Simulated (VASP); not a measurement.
# PtF2: band edges, masses and strain

Wanted: where the band edges of PtF2 lie, how heavy the carriers are and how strain moves the gap. The cell is generated by rule, not measured, and may not be a known phase.

Program: VASP 6.6.1. Level of theory: PBEsol; plane waves and PAW (Pt, F), in the first sound run; inputs show where later runs differ. Results are calculated unless marked as measured.

The structure was built from a prototype and need not be the compound's stable phase.

## (1) The starting structure

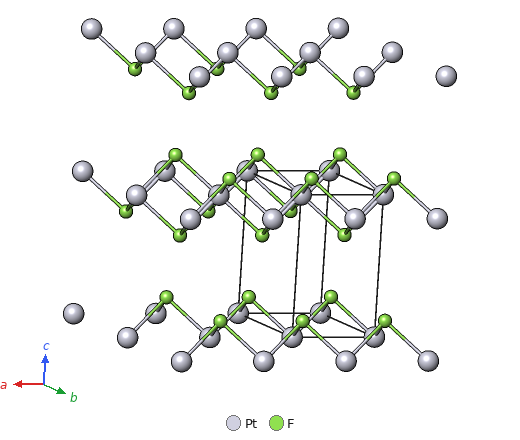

Start, viewed from a free direction; platinum light grey, fluorine green. 3×2×2 cells are drawn. Bonds to atoms that aren't drawn are left out. Some periodic images of atoms are drawn too.

## (2) Relaxation of the atoms

The cell is kept as given; the atoms are relaxed first, so that no residual force shifts the band edges.

INCAR reads:

```
SYSTEM = PtF2
PREC = Accurate
ENCUT = 520
EDIFF = 1E-06
NELM = 100
ISMEAR = 0
SIGMA = 0.02
LREAL = .FALSE.
ALGO = Normal
GGA = PS
NBANDS = 18
LASPH = .TRUE.
LORBIT = 11
LWAVE = .FALSE.
LCHARG = .FALSE.
KPAR = 4
IBRION = 2
NSW = 40
ISIF = 2
EDIFFG = -0.005
```

POSCAR reads:

```
PtF2
1.0
    2.9415618190      0.0000000000      0.0000000000
   -1.4707809090      2.5474672620      0.0000000000
    0.0000000000      0.0000000000      5.3017800000
Pt F
1 2
Direct
    0.0000000000      0.0000000000      0.0000000000
    0.3333333330      0.6666666670      0.2265070000
    0.6666666670      0.3333333330      0.7734930000
```

KPOINTS reads:

```
Automatic mesh
0
Gamma
10 10 6
0 0 0
```

The projector-augmented-wave data sets are Pt and F (PBE family, release 64).

Started as:

```console
> mpirun -np 4 vasp_std
```

The log of the run:

```text
[banner, memory and clock lines left out]
running    4 mpi-ranks, on    1 nodes
 distrk:  each k-point on    1 cores,    4 groups
 distr:  one band on    1 cores,    1 groups

 POSCAR found type information on POSCAR PtF
 POSCAR found :  2 types and       3 ions
|                                                                             |
|               ----> ADVICE to this user running VASP <----                  |
|                                                                             |
|     You enforced a specific xc type in the INCAR file but a different       |
|     [... a line on the potential file left out ...]
|     I HOPE YOU KNOW WHAT YOU ARE DOING!                                     |
|                                                                             |

 LDA part: xc-table for (Slater+PW92), standard interpolation
 POSCAR, INCAR and KPOINTS ok, starting setup
 FFT: planning ... GRIDC
 FFT: planning ... GRID_SOFT
 FFT: planning ... GRID
 WAVECAR not read
 entering main loop
       N       E                     dE             d eps       ncg     rms          rms(c)
DAV:   1     0.151794993221E+03    0.15179E+03   -0.13756E+04  2672   0.127E+03
DAV:   2    -0.541230533737E+01   -0.15721E+03   -0.15357E+03  3004   0.306E+02
DAV:   3    -0.116303022323E+02   -0.62180E+01   -0.61505E+01  3020   0.606E+01
DAV:   4    -0.116710689402E+02   -0.40767E-01   -0.40753E-01  2886   0.528E+00
DAV:   5    -0.116714285909E+02   -0.35965E-03   -0.35964E-03  2816   0.503E-01    0.273E+01
DAV:   6    -0.106326628789E+02    0.10388E+01   -0.46581E+00  2748   0.240E+01    0.197E+01
DAV:   7    -0.105649192176E+02    0.67744E-01   -0.88464E-01  2698   0.114E+01    0.945E+00
DAV:   8    -0.105255213568E+02    0.39398E-01   -0.90417E-02  2838   0.366E+00    0.778E-01
DAV:   9    -0.105250496429E+02    0.47171E-03   -0.12581E-02  2730   0.983E-01    0.310E-01
DAV:  10    -0.105249798837E+02    0.69759E-04   -0.57145E-04  2796   0.273E-01    0.732E-02
DAV:  11    -0.105249739892E+02    0.58945E-05   -0.89527E-05  2830   0.771E-02    0.707E-02
DAV:  12    -0.105249793455E+02   -0.53563E-05   -0.13126E-05  2688   0.366E-02    0.274E-02
DAV:  13    -0.105249788916E+02    0.45398E-06   -0.62004E-07  1976   0.800E-03
   1 F= -.10524979E+02 E0= -.10523560E+02  d E =-.105250E+02
 curvature:   0.00 expect dE= 0.000E+00 dE for cont linesearch  0.000E+00
 trial: gam= 0.00000 g(F)=  0.974E+00 g(S)=  0.000E+00 ort = 0.000E+00 (trialstep = 0.100E+01)
 search vector abs. value=  0.974E+00
 bond charge predicted
       N       E                     dE             d eps       ncg     rms          rms(c)
DAV:   1    -0.105418715451E+02   -0.16892E-01   -0.34128E+02  2592   0.158E+02    0.856E+00
DAV:   2    -0.112429785148E+02   -0.70111E+00   -0.85208E+00  2820   0.230E+01    0.559E+00
DAV:   3    -0.111855811398E+02    0.57397E-01   -0.26053E-01  3086   0.624E+00    0.286E+00
DAV:   4    -0.111798499360E+02    0.57312E-02   -0.40070E-02  2724   0.209E+00    0.993E-01
DAV:   5    -0.111802689698E+02   -0.41903E-03   -0.32879E-03  2788   0.529E-01    0.134E-01
DAV:   6    -0.111800632614E+02    0.20571E-03   -0.29515E-04  2840   0.182E-01    0.553E-02
DAV:   7    -0.111800319683E+02    0.31293E-04   -0.12638E-04  2734   0.116E-01    0.159E-02
DAV:   8    -0.111800331901E+02   -0.12218E-05   -0.14664E-05  2708   0.327E-02    0.213E-03
DAV:   9    -0.111800332541E+02   -0.64033E-07   -0.16044E-07  1508   0.333E-03
   2 F= -.11180033E+02 E0= -.11179322E+02  d E =-.655054E+00
[...]
3 F= -.11293862E+02 E0= -.11293258E+02  d E =-.768883E+00
[...]
4 F= -.11295124E+02 E0= -.11294551E+02  d E =-.770145E+00
[...]
5 F= -.11294992E+02 E0= -.11294431E+02  d E =-.770013E+00
[...]
6 F= -.11295106E+02 E0= -.11294540E+02  d E =-.113613E-03
 trial-energy change:   -0.000114  1 .order   -0.000112   -0.000154   -0.000070
 step:   2.0854(harm=  2.0854)  dis= 0.00376  next Energy=   -11.295133 (dE=-0.141E-03)
 bond charge predicted
       N       E                     dE             d eps       ncg     rms          rms(c)
DAV:   1    -0.112950622261E+02    0.43776E-04   -0.41461E-02  2596   0.181E+00    0.697E-02
DAV:   2    -0.112951399328E+02   -0.77707E-04   -0.84654E-04  2870   0.241E-01    0.356E-02
DAV:   3    -0.112951384972E+02    0.14355E-05   -0.48953E-06  3128   0.267E-02    0.157E-02
DAV:   4    -0.112951383172E+02    0.17998E-06   -0.28390E-06  1826   0.183E-02
   7 F= -.11295138E+02 E0= -.11294568E+02  d E =-.146168E-03
 curvature:  -1.04 expect dE=-0.150E-06 dE for cont linesearch -0.150E-06
 trial: gam=-0.03161 g(F)=  0.144E-06 g(S)=  0.000E+00 ort = 0.441E-05 (trialstep = 0.133E+01)
 search vector abs. value=  0.254E-09
 reached required accuracy - stopping structural energy minimisation
```

Run time: 63 s. Hardware: 4 MPI ranks of Intel Xeon Platinum 8259CL at 2.50GHz (Skylake/Cascade Lake), shared host; peak memory 0.76 GiB.

Lines that name or quote the potential files are left out of all logs, and their timing lines are given in words.

Parts of OUTCAR (step 2):

```text
ion  position               nearest neighbor table
   1  0.000  0.000  0.000-   2 2.08   3 2.08   2 2.08   3 2.08   3 2.08   2 2.08
   2  0.333  0.667  0.227-   1 2.08   1 2.08   1 2.08
   3  0.667  0.333  0.773-   1 2.08   1 2.08   1 2.08

  LATTYP: Found a hexagonal cell.
 ALAT       =     2.9415618190
 C/A-ratio  =     1.8023690564

 Subroutine GETGRP returns: Found 12 space group operations
 (whereof 12 operations were pure point group operations)

The static configuration has the point symmetry D_3d.

 Found     72 irreducible k-points:

   k-points           NKPTS =     72   k-points in BZ     NKDIM =     72   number of bands    NBANDS=     18

   dimension x,y,z NGX =    24 NGY =   24 NGZ =   40
   dimension x,y,z NGXF=    48 NGYF=   48 NGZF=   80

   ENCUT  =  520.0 eV  38.22 Ry    6.18 a.u.   5.47  5.47  9.86*2*pi/ulx,y,z

   NELECT =      24.0000    total number of electrons

 k-points in reciprocal lattice and weights: Automatic mesh
   0.00000000  0.00000000  0.00000000       0.002
   0.10000000  0.00000000  0.00000000       0.010
   0.20000000  0.00000000  0.00000000       0.010
   0.30000000  0.00000000  0.00000000       0.010
   0.40000000 -0.00000000  0.00000000       0.010
   0.50000000  0.00000000  0.00000000       0.005
   0.10000000  0.10000000  0.00000000       0.010
   0.20000000  0.10000000  0.00000000       0.020
   0.30000000  0.10000000  0.00000000       0.020
[...]
0.40000000  0.20000000  0.50000000       0.010
   0.30000000  0.30000000  0.50000000       0.010

 average (electrostatic) potential at core
       1 -70.1504       2 -76.4929       3 -76.4929

 E-fermi :   3.4265

 k-point     1 :       0.0000    0.0000    0.0000
  band No.  band energies     occupation
    ...
      9       0.5801      2.00000
     10       1.1917      2.00000
     11       1.1917      2.00000
     12       3.0891      2.00000
     13       3.0891      2.00000
     14       3.6313      0.00000
     15      10.7557      0.00000
     16      14.0526      0.00000
     17      21.0579      0.00000
     18      22.3851      0.00000

 k-point     2 :       0.1000    0.0000    0.0000
  band No.  band energies     occupation
    ...
      9       0.6459      2.00000
     10       1.1616      2.00000
     11       1.3484      2.00000
     12       3.0863      2.00000
     13       3.1459      2.00000
     14       4.0499      0.00000
     15      11.2678      0.00000
     16      14.1132      0.00000
     17      20.7992      0.00000
     18      21.4224      0.00000

 k-point     3 :       0.2000    0.0000    0.0000
  band No.  band energies     occupation
    ...
      9       0.5444      2.00000
     10       1.3810      2.00000
     11       1.7433      2.00000
     12       3.1317      2.00000
     13       3.2908      2.00000
     14       4.9736      0.00000
     15      12.5581      0.00000
     16      14.3486      0.00000
     17      18.2205      0.00000
     18      21.4637      0.00000

  Total        1.4182090      1.4182090     -0.0190895      0.0000000      0.0000000     -0.0000000
  in kB       57.1929545     57.1929545     -0.7698340      0.0000000      0.0000000     -0.0000000
  external PRESSURE =      37.8720250 kB  Pullay stress =       0.0000000 kB

  energy-cutoff  :      520.00
  volume of cell :       39.73
      direct lattice vectors                 reciprocal lattice vectors
     2.941561819  0.000000000  0.000000000     0.339955460  0.196273376  0.000000000
    -1.470780909  2.547467262  0.000000000     0.000000000  0.392546752  0.000000000
     0.000000000  0.000000000  5.301780000     0.000000000  0.000000000  0.188615899

 POSITION                                       TOTAL-FORCE (eV/Angst)
 -----------------------------------------------------------------------------------
      0.00000      0.00000      0.00000        -0.000000      0.000000      0.000000
     -0.00000      1.69831      1.45960         0.000000      0.000000     -0.001222
      1.47078      0.84916      3.84218        -0.000000     -0.000000      0.001222
 -----------------------------------------------------------------------------------
    total drift:                               -0.000000      0.000000     -0.000000

  FREE ENERGIE OF THE ION-ELECTRON SYSTEM (eV)
  ---------------------------------------------------
  free  energy   TOTEN  =       -11.2951383172 eV

  energy  without entropy=      -11.2939981562  energy(sigma->0) =      -11.29456824

 reached required accuracy - stopping structural energy minimisation

 total charge
# of ion       s       p       d       tot
------------------------------------------
    1        0.409   0.383   8.032   8.824
    2        1.751   4.217   0.000   5.968
    3        1.751   4.217   0.000   5.968
--------------------------------------------------
tot          3.912   8.816   8.032  20.760

[... 3 further parts left out ...]
```

CONTCAR:

```
PtF2
   1.00000000000000
     2.9415618189999999    0.0000000000000000    0.0000000000000000
    -1.4707809089999999    2.5474672620000001    0.0000000000000000
     0.0000000000000000    0.0000000000000000    5.3017799999999999
  Pt              F
     1     2
Direct
     0.0000000000000000    0.0000000000000000    0.0000000000000000
     0.3333333329999988    0.6666666670000012    0.2753036814514539
     0.6666666670000012    0.3333333329999988    0.7246963185485461
```

The PAW data sets were made with PBE, which is usual practice but a small mismatch for other functionals. The run keeps the 12 symmetry operations of its start, so it cannot find a distortion of lower symmetry.

Step by step:

| step | energy less that of the first step (eV) | largest force (eV/Å) |
| --- | --- | --- |
| 1 | 0.0000 | 3.1767 |
| 2 | -0.6551 | 1.1359 |
| 3 | -0.7689 | 0.1120 |
| 4 | -0.7701 | 0.0119 |
| 5 | -0.7700 | 0.0374 |
| 6 | -0.7701 | 0.0169 |
| 7 | -0.7702 | 0.0012 |

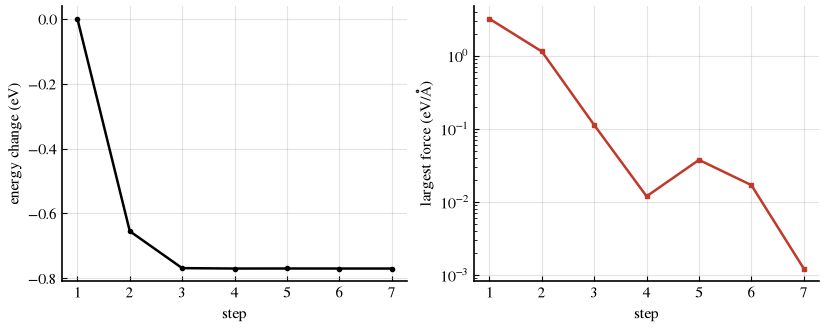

Energy and largest force along the relaxation.

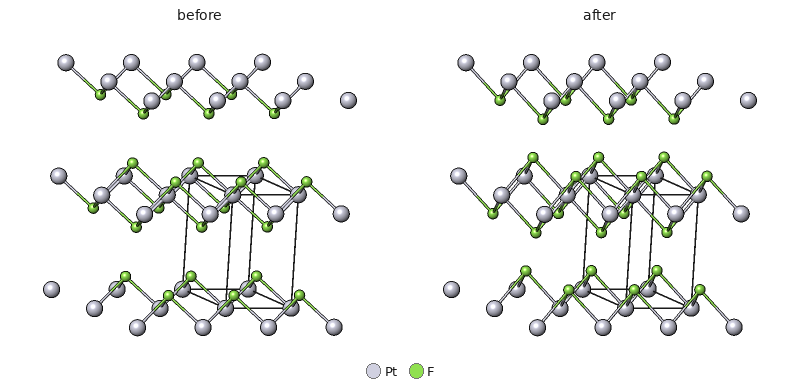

Before and after, at one scale. Bonds to atoms that aren't drawn are left out.

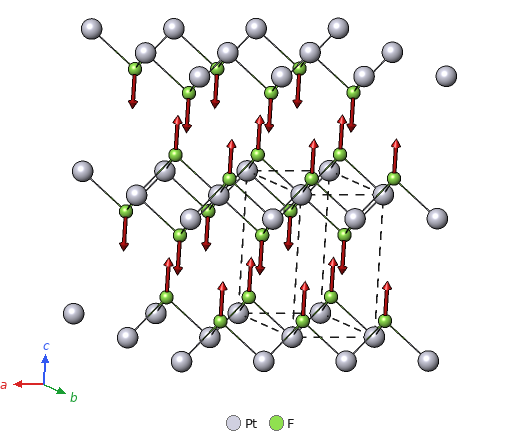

Displacements in the relaxation, exaggerated; the longest in the cell stands for 0.26 Å. Bonds to atoms that aren't drawn are left out. 3×2×2 cells are drawn. Some periodic images of atoms are drawn too.

The atoms that moved most (Å):

| atom | dx | dy | dz | length |
| --- | --- | --- | --- | --- |
| F3 | 0.000 | 0.000 | -0.259 | 0.259 |
| F2 | 0.000 | 0.000 | 0.259 | 0.259 |

The relaxed structure:

```xyz
3
Lattice="2.9416 0.0000 0.0000 -1.4708 2.5475 0.0000 0.0000 0.0000 5.3018" Properties=species:S:1:pos:R:3 pbc="T T T"
Pt    0.0000    0.0000    0.0000
F     0.0000    1.6983    1.4596
F     1.4708    0.8492    3.8422
```

Numbers from this step:

```
SCF cycles              : 50
electrons               : 24
bands                   : 18
irreducible k-points    : 72
symmetry operations     : 12
free energy (TOTEN)     : -11.30 eV
energy at zero smearing : -11.29 eV
Fermi energy            : 3.426 eV
pressure                : 3.787 GPa
metallic                : yes
```

The relaxation ends 257 meV an atom lower, with a largest force of 0.0012 eV/Å.

[end of part 1 of 3]

[Lines on the potential files, build, host, timing and source positions are cut from VASP's logs without a mark.]

[Logs are printed without paths, hosts, clocks, repeated set-up lines and the standing remarks that a program may print on its own settings, such as how far it seeks lower states.]

[Hosts, paths, dates, database ids (printed as entryN), source tags and the programs' standing remarks are cut or masked in the printed files.]

[In band tables of VASP the shares of atoms and orbitals are scaled to a sum of 1 inside the atoms' spheres.]
